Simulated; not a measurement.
# NiSe2 (3R (MoS2) bulk type): independent-particle optics

How does NiSe2 (3R (MoS2) bulk type) absorb light if electrons and holes don't interact? The runs, in order: optics with PBE on 6×6×6; optics with r2SCAN on 6×6×6.

Program: an electronic-structure code. Level of theory: plane waves, PAW; no local fields, no excitons. These are calculated values, not measurements.

2 further runs of the same task are left out: 2 that didn't finish. Runs told in other sessions of the task aren't counted.

## 1. The structure to begin with

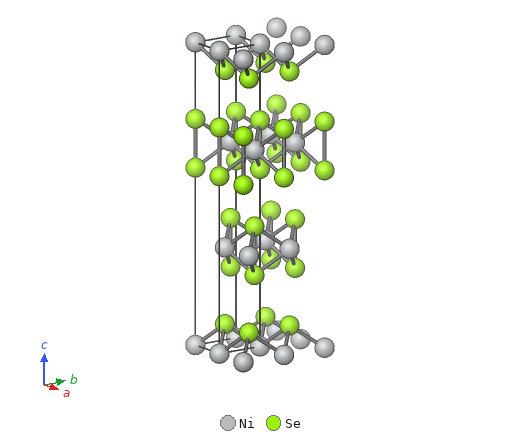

The starting structure, seen slightly off an axis (nickel light grey, selenium green). 2×2×1 cells are drawn. Atoms on the faces are drawn again on the opposite ones. The cell drawn here is the conventional one.

Coordinates:

```
CELL_PARAMETERS angstrom
1.73760 1.00320 5.42796
-1.73760 1.00320 5.42796
0.00000 -2.00641 5.42796
ATOMIC_POSITIONS crystal
Ni 0.99978 0.99978 0.99978
Se 0.41397 0.41397 0.41397
Se 0.25292 0.25292 0.25292
```

The cell was relaxed beforehand with r2SCAN+rVV10; those runs aren't shown. No spin polarisation is used; should the compound be magnetic, its bands and low-energy spectrum would differ.

## 2. Optics, PBE

File input.yaml:

```yaml
crystal:
  lattice:
    - [1.737601485, 1.0032046851, 5.4279635539]
    - [-1.737601485, 1.0032046851, 5.4279635539]
    - [0.0, -2.0064093702, 5.4279635539]
  atoms:
    - { symbol: Ni, position: [-0.0002246007, -0.0002246007, -0.0002246007] }
    - { symbol: Se, position: [0.4139709033, 0.4139709033, 0.4139709033] }
    - { symbol: Se, position: [0.252920364, 0.252920364, 0.252920364] }
kpoints:
  mp_grid: { grid: [6, 6, 6] }
hamiltonian:
  xc: pbe
scf:
  occupations: { method: fermi_dirac, width: 0.02 }
output:
  optics:
    e_range: [0, 12]
    de: 0.05
    sigma: 0.1
    bands: { spectra_wanted_up_to: 12 }
```

Run with:

```bash
dft run input.yaml --threads 4 --pin off --max-ram 3686MiB --backend cpu --events-out ev --progress --plain --runs-dir out
```

Standard output:

```text
Warning: RAYON_NUM_THREADS=4 ignored (pool sized by the plan → 4); use --threads N
basis.fft_grid_basis auto: the FFT boxes are laid along the combinations [[1, 0, -1], [0, 1, -1], [0, 0, 1]] of the cell's own vectors, 3.475, 3.475 and 5.787 Å long. The dense box has 24×24×40 points. Along the cell's own vectors, as sized, it would have 40×40×40, 2.78 times as many. Of the 6 symmetry operations that the crystal satisfies within crystal.symmetry.tolerance (time reversal apart; of a slab, those that keep its plane) the dense box along the cell's own vectors carries 6, and the one as laid loses 4 of those. basis.fft_grid_basis: typed keeps the cell's own vectors: state it where this run's energies or levels are differenced outside the engine with another run's, or held beside a run that keeps those vectors.
Engine: dft, aarch64-unknown-linux-gnu
Pseudopotentials: kind: paw
Pseudopotential: Ni, paw, valence charge 18, recommended cutoff 420 eV (normal), Ni.paw
Pseudopotential: Se, paw, valence charge 16, recommended cutoff 420 eV (normal), Se.paw
Functional definition: PBE
  parameter kappa = 0.804
  parameter beta = 0.06672455060314922
  exchange = pbe_x(kappa = kappa, mu = beta*pi^2/3)
  correlation = pbe_c(beta = beta)
Crystal: 3 atoms, lattice volume = 56.771 Å³
Basis set: ecut = 420 eV, 1099 PW (Γ), FFT grids on a1−a3, a2−a3, a3
Bands: 30, of which v1, the nominal top of the filled ones, is band 25 counted from 1 (24 counted from 0)
Symmetry: 6 space group operations
Space group: R3m (ITA 160), of the structure as read, at distance tolerance 3.8e-5 Å
k-points: 32 of 216 (time reversal used)
Non-local potential: Ni, projectors of the file, l = 0: 3, l = 1: 2, l = 2: 3, l = 3: 1
Non-local potential: Se, projectors of the file, l = 0: 2, l = 1: 2, l = 2: 3, l = 3: 1
PAW form: soft (Blöchl's): semilocal exchange-correlation on the pseudo side does not see the compensation charge
PAW one-centre angular grid: Ni, 590 points (default); XC on 64 Gauss nodes
PAW one-centre angular grid: Se, 590 points (default); XC on 64 Gauss nodes
Initial density: superposition of atomic densities (neutral atoms: chi_scale 0, normalization atom), corrected by the library's trained network
Initial wavefunctions: pseudopotential atomic-orbital guess
Functional: x = pbe(κ = 0.804, μ = 0.2195149727645171), c = pbe(β = 0.06672455060314922)
SCF iter   1: F=—  HF=-16778.219591 eV  |F-HF|=—  |Δ(HF+E_count)|=         —  Δρ=6.74e-3  dr2=1.43e-2  ethr=1.77e-3  ⟨swp⟩=6.2  Hψ=3798  notcnv=0
preconditioner: auto → LDOS  [insulator: Δε(μ)=0.068 eV  Ē_g=9.223 eV  σ=0.020 eV  W_gap=0.68  n_scr=22 (ndim 8)  ℏωp=23.1 eV  f_vac=0.039  D(μ)=2.32/eV (n_scr^D=22)  ε∞_Penn≈7.3  β→1.0]
SCF iter   2: F=—  HF=-16778.219950 eV  |F-HF|=—  |Δ(HF+E_count)|=   3.58e-4  Δρ=2.61e-3  dr2=5.14e-3  ethr=2.86e-5  ⟨swp⟩=2.9  Hψ=2132  notcnv=0  defer=17
SCF iter   3: F=—  HF=-16778.218973 eV  |F-HF|=—  |Δ(HF+E_count)|=   9.77e-4  Δρ=3.43e-3  dr2=4.65e-3  ethr=1.03e-5  ⟨swp⟩=2.3  Hψ=1850  notcnv=0  defer=17
SCF iter   4: F=—  HF=-16778.218638 eV  |F-HF|=—  |Δ(HF+E_count)|=   3.35e-4  Δρ=1.92e-3  dr2=1.51e-3  ethr=9.31e-6  ⟨swp⟩=2.0  Hψ=1000  notcnv=0  defer=17
SCF iter   5: F=—  HF=-16778.218458 eV  |F-HF|=—  |Δ(HF+E_count)|=   1.81e-4  Δρ=6.93e-4  dr2=1.96e-4  ethr=3.03e-6  ⟨swp⟩=2.0  Hψ=1091  notcnv=0  defer=17
SCF iter   6: F=—  HF=-16778.218441 eV  |F-HF|=—  |Δ(HF+E_count)|=   1.67e-5  Δρ=7.24e-5  dr2=1.59e-6  ethr=3.92e-7  ⟨swp⟩=2.0  Hψ=1066  notcnv=0  defer=17
SCF iter   7: F=—  HF=-16778.218435 eV  |F-HF|=—  |Δ(HF+E_count)|=   6.33e-6  Δρ=1.13e-5  dr2=5.88e-8  ethr=3.19e-9  ⟨swp⟩=2.0  Hψ=1276  notcnv=0  defer=17
SCF iter   8: F=—  HF=-16778.218435 eV  |F-HF|=—  |Δ(HF+E_count)|=   4.71e-8  Δρ=3.61e-6  dr2=7.00e-9  ethr=1.18e-10  ⟨swp⟩=2.0  Hψ=1372  notcnv=0  defer=17
SCF iter   9: F=—  HF=-16778.218435 eV  |F-HF|=—  |Δ(HF+E_count)|=   1.41e-9  Δρ=8.36e-7  dr2=6.46e-10  ethr=1.40e-11  ⟨swp⟩=2.0  Hψ=1580  notcnv=0  defer=17
SCF iter  10: F=—  HF=-16778.218435 eV  |F-HF|=—  |Δ(HF+E_count)|=  1.46e-11  Δρ=5.12e-7  dr2=1.62e-10  ethr=1.29e-12  ⟨swp⟩=2.0  Hψ=1604  notcnv=0  defer=17
SCF iter  11: F=-16778.218435 eV  HF=-16778.218435 eV  |F-HF|=7.28e-12  |Δ(HF+E_count)|=  2.18e-11  Δρ=1.42e-7  dr2=9.62e-12  ethr=1.00e-12  ⟨swp⟩=3.4  Hψ=2980  notcnv=0
SCF 1 converged in 11 iterations: F = -16778.218435 eV  dr2 = 9.62e-12
NSCF: frozen V_eff on 32 k-points
Optics k sum: 0 of 32 k-points
[...]
output.optics: what the bands over the 44 summed would add to eps1, eps2 and the energy-loss function is held between a lower and an upper bound (7 Lanczos steps). eps1, eps2 and their loss function (loss_summed_bands) are given on every row as the summed bands alone make them. Along an axis, on a row where the two bounds hold the loss function to about 1 % of the greater of itself and 0.5 % of |1/eps|, its cell (loss_completed) is given, with the completed eps1 and eps2 that it is formed of (a cell that is left empty reads nan in the table and null in the record). The two bounds hold it so along every axis on all 240 rows up to 12.000 eV. The run works to bound the rows up to 12.000 eV and no higher ones: a peak of the loss function over that energy may be left empty with no warning. To have the run work for it, set output.optics.bands.spectra_wanted_up_to to a higher energy. perfect_screening_sum, loss_f_sum_n_eff and, beside carriers, perfect_screening_limit are those of loss_summed_bands: over the bounded function the two sums would run over rows that are not all bounded, and lack what the bands left out lay past the top of the energy grid. Bounded is said of the bands left out alone, which are those that the basis at basis.ecutwfc holds: it says nothing of that cutoff, of the k-point mesh, of what the sum inside its cells errs by (eps2_relative_error), of the factors of all_electron_strengths, nor of how far the SCF is converged. The bands left out are taken at the k-points, and what their mean over the points' cells stands off that by is in neither bound: the run's estimate of it, which the test of a row counts in, is 0.04 % of |eps| at the most among the values given; where the mean stood off by over 0.5 % the points' spread read 0.1 to 3 times that
SCF converged after 11 iterations
Free energy (F): -16778.218435 eV
Harris-Foulkes:  -16778.218435 eV  (|F-HF|=7.28e-12)
Internal energy: -16778.213870 eV  (E = F + TS)
E sigma→0 (E₀):  -16778.216152 eV
Entropy (-TS):   -0.004565 eV (-1.522 meV/atom)
Fermi energy:    11.431488 eV
--- Per-component energies (eV) ---
  E_band       = -1107.003153
  E_kinetic    = 519.561035
  E_local      = -9595.519557  (includes V_loc(G=0)·N_el)
  E_nonlocal   = -549.804094
  E_hartree    = 4459.702497
  E_xc         = -292.809029
  E_vxc        = -305.258988  (∫ρ·V_xc dr)
  E_paw        = -5456.692895  (= ΣΔE_a)
  E_vpaw       = -95.385552  (= ΣTr[D̂ρ^β])
  E_aug_tail   = -0.000691  (compensation charges beyond the density's cutoff)
  E_ewald      = -5862.651135
  E_smearing   = -0.004565  (= −TS)
  E_closure    = 0.000000  (closes the sum)
  Σ components = -16778.218435   (vs F -16778.218435, Δ=0.00e0)
--- Band table (eV; the first three rows and the last of 32) ---
  k-point 0: bands = ["-92.2395", "-52.9693", "-52.4915", "-52.4915", "-37.2848", "-37.2547", "-37.2520", "-37.2520", "-37.2440", "-37.2440", "-37.1842", "-37.1842", "-37.1788", "-37.1788", "-4.5397", "-1.6790", "4.2822", "7.7134", "7.7134", "8.4136", "8.4136", "9.4248", "12.0969", "12.0969", "12.1803", "12.1803", "12.8186", "15.2939", "18.3447", "19.0890"]
  k-point 1: bands = ["-92.2395", "-52.9692", "-52.4922", "-52.4917", "-37.2845", "-37.2544", "-37.2523", "-37.2519", "-37.2441", "-37.2439", "-37.1842", "-37.1837", "-37.1788", "-37.1783", "-4.2613", "-1.5245", "4.6247", "7.0349", "7.8382", "8.1720", "8.2017", "9.3355", "10.5929", "11.0038", "11.5691", "12.1105", "13.2760", "16.5816", "18.2731", "19.2079"]
  k-point 2: bands = ["-92.2394", "-52.9691", "-52.4938", "-52.4921", "-37.2840", "-37.2541", "-37.2529", "-37.2519", "-37.2442", "-37.2438", "-37.1842", "-37.1828", "-37.1787", "-37.1773", "-3.5980", "-1.1776", "5.1207", "5.6958", "7.3940", "7.8092", "8.1703", "9.0741", "9.6464", "10.0488", "10.6067", "12.0241", "13.1648", "16.0315", "16.7070", "18.1872"]
  k-point 31: bands = ["-92.2395", "-52.9693", "-52.4915", "-52.4915", "-37.2845", "-37.2549", "-37.2527", "-37.2527", "-37.2433", "-37.2433", "-37.1842", "-37.1842", "-37.1788", "-37.1788", "-4.1482", "-2.5757", "6.4556", "7.6609", "7.6609", "8.4504", "8.4504", "9.2107", "9.8940", "11.9105", "11.9105", "12.4918", "12.4918", "15.3558", "18.4463", "18.8223"]
```

Wall time 1.8 min (4 threads of Arm Neoverse V1, shared host); peak memory 0.92 GiB.

From the head of optics.tsv:

```
# eps2_relative_error = 0.0016
# drude_weight_relative_error = 0.0171
# drude_damping_ev = 0e0
# drude_plasma_energy_squared_ev2(xx yy zz xy xz yz) = 22.190616 22.190616 18.088084 0.000000 0.000000 0.000000
# drude_plasma_energy_ev(xx yy zz) = 4.710692 4.710692 4.253009
# f_sum_n_eff(xx yy zz) = 16.520427 16.520427 16.647242 of n_electrons = 50.000000
# n_bands = 44
# n_bands_set_by = photon_energy
# valid_up_to_ev = 18.324032
```

The dielectric function from optics.tsv (yy equals xx), one row in 6 (narrow peaks fall between the rows):

```tsv
E (eV)	ε₂ xx	ε₂ zz	ε₁ xx	ε₁ zz
0.05	21.74	26.27	-8807.60	-7160.70
0.35	15.91	13.83	-156.37	-129.71
0.65	11.57	5.32	-30.25	-13.21
0.95	17.54	21.40	2.28	15.27
1.25	27.77	39.54	0.09	6.10
1.55	19.66	25.00	-4.30	-11.19
1.85	15.03	12.62	0.25	-7.02
2.15	22.56	9.40	3.14	-2.17
2.45	16.96	7.04	-10.77	-1.19
2.75	6.80	5.64	-8.73	1.87
3.05	3.56	4.50	-3.52	4.29
3.35	3.37	5.95	0.70	7.18
3.65	7.87	13.77	1.84	8.90
3.95	7.81	11.10	-1.32	4.29
4.25	4.95	11.80	-1.88	5.20
4.55	3.03	13.91	-0.36	3.43
4.85	2.23	13.58	1.49	-3.83
5.15	2.83	7.92	4.96	-3.47
5.45	8.43	7.94	4.40	-1.70
5.75	7.48	7.92	-0.97	-2.22
6.05	4.29	6.39	-0.12	-2.79
6.35	4.44	5.39	1.33	-1.98
6.65	4.66	5.17	1.23	-1.50
6.95	4.94	5.14	0.78	-1.64
7.25	4.15	5.03	0.81	-1.71
7.55	4.00	3.63	1.84	-1.85
7.85	5.13	3.17	1.89	-1.07
8.15	5.52	3.40	1.35	0.37
8.45	5.84	4.75	1.04	-0.10
8.75	6.78	4.19	-0.38	-0.81
9.05	5.01	4.06	-1.26	-0.63
9.35	4.49	3.95	-1.14	-0.88
9.65	3.91	4.36	-0.87	-0.82
9.95	4.06	3.97	-0.56	-1.66
10.25	4.20	3.42	-1.16	-1.56
10.55	3.59	3.41	-1.21	-1.91
10.85	3.59	2.58	-0.88	-1.65
11.15	3.73	2.48	-1.52	-1.40
11.45	3.04	2.64	-1.74	-1.32
11.75	2.61	2.17	-1.65	-1.68
```

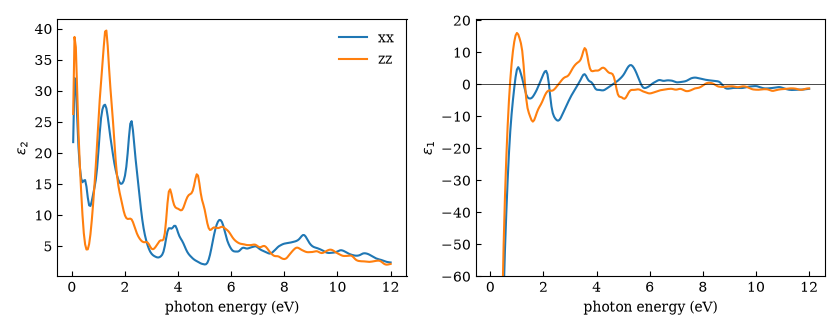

Imaginary (left) and real part (right) of the dielectric function. The free carriers drive ε₁ far below the frame at low energy.

Tallest peaks of ε₂ (mean of the periodic axes): 34.3 at 0.10 eV, 31.7 at 1.25 eV, 19.8 at 2.25 eV. The bands are partly filled, so the low end hangs on the mesh and the damping.

[end of part 1 of 2]
